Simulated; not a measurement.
## Run report: YPd2Si2, single-point calculation

- system: YPd2Si2 (5 atoms in the cell)
- method: DFT r2SCAN, scalar-relativistic, plane waves, PAW, no spin polarisation

Figures and captions count atoms from 1; the log counts them from 0 in places.

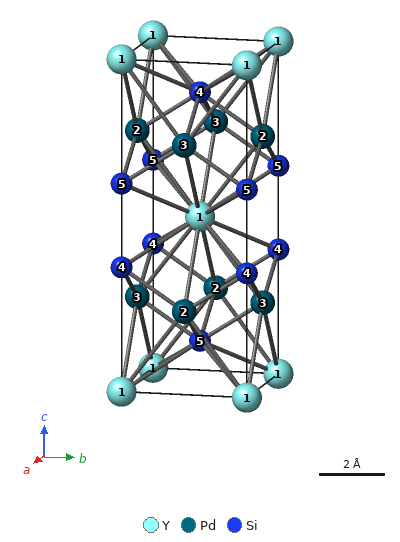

*The input geometry (ball-and-stick view of the cell 2 times as large as that of the calculation, set on its symmetry axes, seen slightly off an axis; atoms are numbered from 1 in the order of the input).*

Results in brief:

| quantity | value |
| --- | --- |
| outcome | converged |
| space group (tolerance 0.01 Å) | I4/mmm (139) |
| electrons treated | 55 |
| free energy | −19113.8399 eV |
| Fermi energy | 14.718 eV |
| gap on the k-point mesh | none (metallic) |
| pressure | 5.17 GPa |
| largest force (length of the vector) | 1.888 eV/Å |
| hardware | 8 threads of Arm Neoverse V2, 24 GiB of memory available, shared host |
| wall time | 4.4 s (CPU time 32 s) |
| peak memory | 0.79 GiB |

Input file:
```yaml
crystal:
  lattice:
    - [-1.9994590535, 1.9994590535, 5.2362071251]
    - [1.9994590535, -1.9994590535, 5.2362071251]
    - [1.9994590535, 1.9994590535, -5.2362071251]
  atoms:
    - { symbol: "Y", position: [0.0, 0.0, 0.0] }
    - { symbol: Pd, position: [0.75, 0.25, 0.5] }
    - { symbol: Pd, position: [0.25, 0.75, 0.5] }
    - { symbol: Si, position: [0.374, 0.374, 0.0] }
    - { symbol: Si, position: [0.626, 0.626, 0.0] }
basis:
  ecutwfc: 500
  ecutrho_ratio: 4
kpoints:
  mp_grid: { grid: [10, 10, 10] }
hamiltonian:
  xc: r2scan
scf:
  occupations: { method: gaussian, width: 0.05 }
output:
  forces: true
  stress: true
  eigenvalues: true
```

Launch command:
```bash
dft run input.yaml --threads 8 --pin off --max-ram 15360MiB --backend cpu --events-out ev --progress --plain --runs-dir out
```

Log:
```
basis.fft_grid_basis auto: the FFT boxes are laid along the combinations [[1, 0, 1], [0, 1, 1], [0, 0, 1]] of the cell's own vectors, 3.999, 3.999 and 5.951 Å long. The dense box has 30×30×45 points. Along the cell's own vectors, as sized, it would have 45×45×45, 2.25 times as many. Of the 16 symmetry operations that the crystal satisfies within crystal.symmetry.tolerance (time reversal apart; of a slab, those that keep its plane) the dense box along the cell's own vectors carries 16, and the one as laid loses 12 of those. basis.fft_grid_basis: typed keeps the cell's own vectors: state it where this run's energies or levels are differenced outside the engine with another run's, or held beside a run that keeps those vectors.
Engine: dft, aarch64-unknown-linux-gnu
Pseudopotentials: kind: paw
Pseudopotential: Y, paw, valence charge 11, recommended cutoff 500 eV (meta_gga), Y.paw
Pseudopotential: Pd, paw, valence charge 18, recommended cutoff 500 eV (meta_gga), Pd.paw
Pseudopotential: Si, paw, valence charge 4, recommended cutoff 500 eV (meta_gga), Si.paw
Functional definition: r2SCAN
  parameter k0 = 0.174
  parameter k1 = 0.065
  parameter a1 = 4.9479
  exchange = r2scan_x(k0 = k0, k1 = k1, a1 = a1)
  correlation = r2scan_c
Crystal: 5 atoms, lattice volume = 83.734 Å³
Basis set: ecut = 500 eV, 2131 PW (Γ), FFT grids on a1+a3, a2+a3, a3, exchange–correlation on 120×120×180 points (64 copies of the dense FFT grid, shifted against one another)
Bands: 33, of which v1, the nominal top of the filled ones, is band 28 counted from 1 (27 counted from 0)
Symmetry: 16 space group operations
Space group: I4/mmm (ITA 139), of the structure as read, at distance tolerance 4.4e-5 Å
k-points: 102 of 1000
Non-local potential: Y, projectors of the file, l = 0: 3, l = 1: 2, l = 2: 2, l = 3: 1
Non-local potential: Pd, projectors of the file, l = 0: 2, l = 1: 2, l = 2: 2, l = 3: 1
Non-local potential: Si, projectors of the file, l = 0: 2, l = 1: 2, l = 2: 2
PAW form: soft (Blöchl's): semilocal exchange-correlation on the pseudo side does not see the compensation charge
PAW frozen core: Y, regenerated for the run's functional (the file was generated under x = pbe(κ = 0.804, μ = 0.2195149727645171), c = pbe(β = 0.06672455060314922))
PAW frozen core: Pd, regenerated for the run's functional (the file was generated under x = pbe(κ = 0.804, μ = 0.2195149727645171), c = pbe(β = 0.06672455060314922))
PAW frozen core: Si, regenerated for the run's functional (the file was generated under x = pbe(κ = 0.804, μ = 0.2195149727645171), c = pbe(β = 0.06672455060314922))
PAW one-centre angular grid: Y, 590 points (default); XC on 160 Gauss nodes
PAW one-centre angular grid: Pd, 590 points (default); XC on 160 Gauss nodes
PAW one-centre angular grid: Si, 302 points (default); XC on 160 Gauss nodes
Initial density: superposition of atomic densities (neutral atoms: chi_scale 0, normalization atom), corrected by the library's trained network
Initial wavefunctions: pseudopotential atomic-orbital guess
Functional: x = r2scan, c = r2scan; τ floored in thin density (d = 2e-4 eV/Å³)
SCF iter   1: F=—  HF=-19113.792297 eV  |F-HF|=—  |Δ(HF+E_count)|=         —  Δρ=1.19e-2  dr2=1.87e-1  dr2_τ=4.60e-2  ethr=1.77e-3  ⟨swp⟩=6.0  Hψ=13955  notcnv=0
preconditioner: auto → Kerker (q_TF=auto, 2.544 Å⁻¹)  [metal: Δε(μ)=0.012 eV  Ē_g=10.608 eV  σ=0.050 eV  W_gap=0.14  n_scr=32 (ndim 8)  ℏωp=24.7 eV  f_vac=0.000  D(μ)=3.77/eV (n_scr^D=32)]
SCF iter   2: F=—  HF=-19113.844587 eV  |F-HF|=—  |Δ(HF+E_count)|=   5.23e-2  Δρ=6.05e-3  dr2=3.40e-2  dr2_τ=2.50e-3  ethr=3.40e-4  ⟨swp⟩=2.8  Hψ=5953  notcnv=0  defer=99
SCF iter   3: F=—  HF=-19113.840881 eV  |F-HF|=—  |Δ(HF+E_count)|=   3.71e-3  Δρ=2.48e-3  dr2=1.07e-2  dr2_τ=3.56e-4  ethr=6.19e-5  ⟨swp⟩=2.9  Hψ=6002  notcnv=0  defer=99
SCF iter   4: F=—  HF=-19113.839811 eV  |F-HF|=—  |Δ(HF+E_count)|=   1.07e-3  Δρ=7.65e-4  dr2=4.79e-4  dr2_τ=4.11e-5  ethr=1.94e-5  ⟨swp⟩=2.4  Hψ=5079  notcnv=0  defer=99
SCF iter   5: F=—  HF=-19113.839903 eV  |F-HF|=—  |Δ(HF+E_count)|=   9.12e-5  Δρ=2.10e-4  dr2=6.56e-5  dr2_τ=2.56e-6  ethr=8.70e-7  ⟨swp⟩=2.0  Hψ=4828  notcnv=0  defer=99
SCF iter   6: F=—  HF=-19113.839928 eV  |F-HF|=—  |Δ(HF+E_count)|=   2.52e-5  Δρ=4.45e-5  dr2=1.23e-6  dr2_τ=4.92e-8  ethr=1.19e-7  ⟨swp⟩=2.0  Hψ=5263  notcnv=0  defer=99
SCF iter   7: F=—  HF=-19113.839929 eV  |F-HF|=—  |Δ(HF+E_count)|=   9.46e-7  Δρ=1.20e-5  dr2=2.30e-7  dr2_τ=5.82e-9  ethr=2.23e-9  ⟨swp⟩=2.0  Hψ=4868  notcnv=0  defer=99
SCF iter   8: F=-19113.839929 eV  HF=-19113.839929 eV  |F-HF|=9.39e-10  |Δ(HF+E_count)|=   9.75e-8  Δρ=2.81e-6  dr2=1.08e-8  dr2_τ=3.09e-10  ethr=1.82e-10  ⟨swp⟩=8.7  Hψ=13731  notcnv=0
SCF 1 converged in 8 iterations: F = -19113.839929 eV  dr2 = 1.08e-8
  greatest PAW one-centre occupation: 1.003 electrons in one spin orbital (limit 2), on the Pd atom at site 2 (counted from 0), in its partial waves of l = 0
```

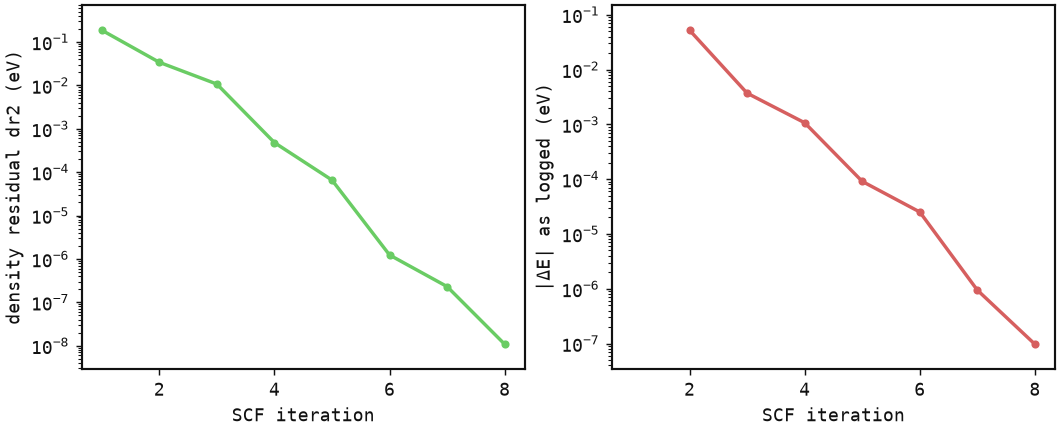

*Convergence of the self-consistent field: density residual dr2 and size of the energy change against the SCF iteration.*

The residual falls at every step.

```
SCF converged after 8 iterations
Free energy (F): -19113.839929 eV
Harris-Foulkes:  -19113.839929 eV  (|F-HF|=9.39e-10)
Internal energy: -19113.835221 eV  (E = F + TS)
E sigma→0 (E₀):  -19113.837575 eV
Entropy (-TS):   -0.004708 eV (-0.942 meV/atom)
Fermi energy:    14.717844 eV
--- Per-component energies (eV) ---
  E_band       = -545.948510
  E_kinetic    = 1424.339687
  E_local      = -6214.765335  (includes V_loc(G=0)·N_el)
  E_nonlocal   = 528.969295
  E_hartree    = 2604.675218
  E_xc         = -597.879969
  E_vxc        = -797.702301  (∫ρ·V_xc dr)
  E_paw        = -11423.280010  (= ΣΔE_a)
  E_vpaw       = -748.012439  (= ΣTr[D̂ρ^β])
  E_aug_tail   = 0.000226  (compensation charges beyond the density's cutoff)
  E_vtau       = 51.870695  (kinetic-family band-sum trace: ∫τ·v_τ [+ j·A + Jᵃ·Aᵃ] dr)
  E_ewald      = -5434.683341
  E_core_change = -1.210993  (= ΣΔE_core)
  E_smearing   = -0.004708  (= −TS)
  E_closure    = 0.000000  (closes the sum)
  Σ components = -19113.839929   (vs F -19113.839929, Δ=0.00e0)
--- Forces (eV/Å), atoms counted from 1 ---
  atom   1  Y      0.00000000     0.00000000     0.00000000
  atom   2  Pd    -0.00000000     0.00000000     0.00000000
  atom   3  Pd     0.00000000    -0.00000000     0.00000000
  atom   4  Si     0.00000000    -0.00000000     1.88823605
  atom   5  Si     0.00000000    -0.00000000    -1.88823605
  max |Σ_I F_I| component: 8.88e-16 eV/Å
--- Stress (GPa, compression-positive) ---
        9.506387       0.000000      -0.000000
        0.000000       9.506387       0.000000
        0.000000      -0.000000      -3.501086
  P = ⅓ Tr σ = 5.1706 GPa (51.706 kbar)
--- Band table (eV; the first three rows and the last of 102) ---
  k-point 0: bands = ["-73.1601", "-73.1317", "-38.1423", "-38.1423", "-38.0561", "-38.0189", "-37.9788", "-37.9788", "-29.4213", "-8.8243", "-8.7088", "-8.7088", "3.3346", "5.9916", "7.8208", "8.9032", "8.9520", "8.9520", "10.4280", "10.9802", "10.9802", "11.3020", "11.9854", "12.0422", "13.2550", "13.5771", "13.5771", "14.4325", "16.8499", "16.8499", "17.8169", "18.6777", "19.6856"]
  k-point 1: bands = ["-73.1587", "-73.1331", "-38.1444", "-38.1253", "-38.0543", "-38.0207", "-37.9966", "-37.9772", "-29.4202", "-8.8216", "-8.7220", "-8.7188", "3.5241", "6.0548", "8.0012", "8.7410", "9.0776", "9.1103", "10.0762", "10.8824", "11.2188", "11.3756", "11.8851", "11.9776", "12.3370", "13.5212", "14.0525", "14.2059", "15.6728", "17.3307", "18.4633", "18.7476", "19.2397"]
  k-point 2: bands = ["-73.1552", "-73.1366", "-38.1497", "-38.0807", "-38.0495", "-38.0431", "-38.0252", "-37.9732", "-29.4171", "-8.8146", "-8.7535", "-8.7450", "4.0248", "6.2128", "8.2571", "8.6572", "9.4301", "9.4842", "9.7414", "10.2829", "11.0297", "11.5189", "11.5285", "11.7954", "11.8225", "13.2813", "13.7950", "14.2618", "14.7180", "18.3144", "18.6107", "18.8526", "18.9152"]
  k-point 101: bands = ["-73.1601", "-73.1317", "-38.1423", "-38.1423", "-38.0563", "-38.0189", "-37.9788", "-37.9788", "-29.4208", "-8.8366", "-8.7077", "-8.7077", "4.4813", "4.5658", "7.8541", "8.8994", "8.8994", "8.9191", "9.5579", "10.8345", "10.8541", "10.8541", "12.0485", "13.2551", "13.8187", "13.8187", "14.3149", "15.5370", "17.5950", "17.6761", "17.6761", "18.0147", "19.5363"]
```

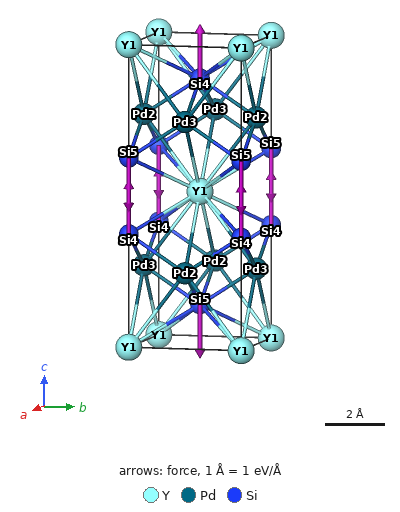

*Forces on the atoms as pink arrows (ball-and-stick view of the cell 2 times as large as that of the calculation, set on its symmetry axes, seen slightly off an axis; atoms are numbered from 1 in the order of the input).*

The largest act on Si4, Si5 (1.89 eV/Å). The geometry is not a stationary point of this energy.

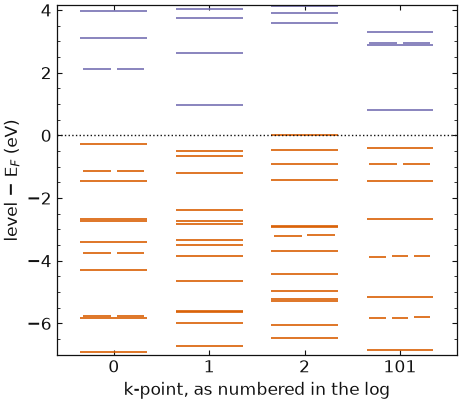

*Kohn–Sham levels near the Fermi level (dotted) at the few k-points that the log prints; levels within 0.02 eV of each other stand side by side.*

The system is metallic on the full mesh.
